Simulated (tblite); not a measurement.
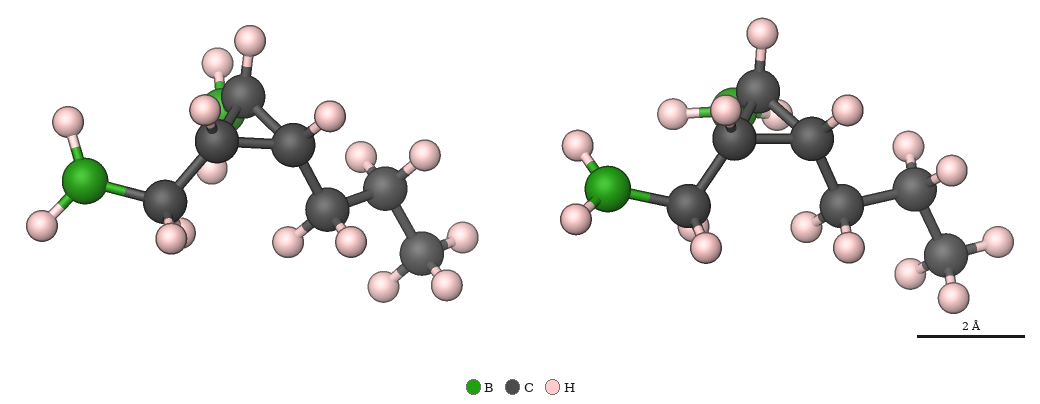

Two geometries of C₇H₁₆B₂, drawn at one scale. One is the start of a relaxation, the other its converged end. The picture is a ball-and-stick view, seen at a tilt.

Computed with tblite 0.8.0, GFN2-xTB geometry optimisation, gas phase. 

Which geometry has the lower energy?

Answer. The left one is the relaxed one. After 201 geometry steps the energy has fallen by 12.8 kcal/mol. An H atom moves most after the best rigid fit: 1.51 Å. Largest moves by element: H 1.51 Å, B 0.34 Å, C 0.25 Å. Near-neighbour distances that change, for instance: B–C 1.586 → 1.534 Å, C–C 1.557 → 1.512 Å, C–C 1.520 → 1.484 Å, C–H 1.117 → 1.087 Å. Bond angles that change, for instance: B–C–C 109.8° → 116.5°, C–C–H 117.5° → 111.8°, C–C–C 118.3° → 123.7°. Groups turn about B–C by about 90°, B–C by about 50°, C–C by about 20°. Cost: 2.9 s on 1 thread of Arm Neoverse N1, on a shared host.
